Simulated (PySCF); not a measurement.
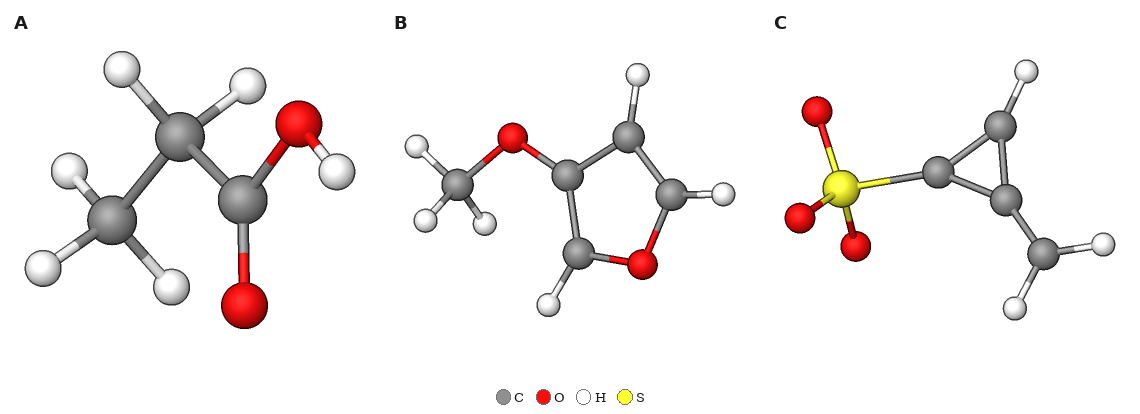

(Drawn from a calculation with PySCF.)

Question: Match each picture to its SMILES.
(1) COc1ccoc1
(2) C=C1C=C1S(=O)(=O)[O-]
(3) CCC(=O)O

Answer: A is (3), B is (1), C is (2).

Timing: 3 timed runs behind this (inputs of 11 to 13 atoms) needed 22 s to 2.5 min of wall time each, on one thread (processor not recorded).
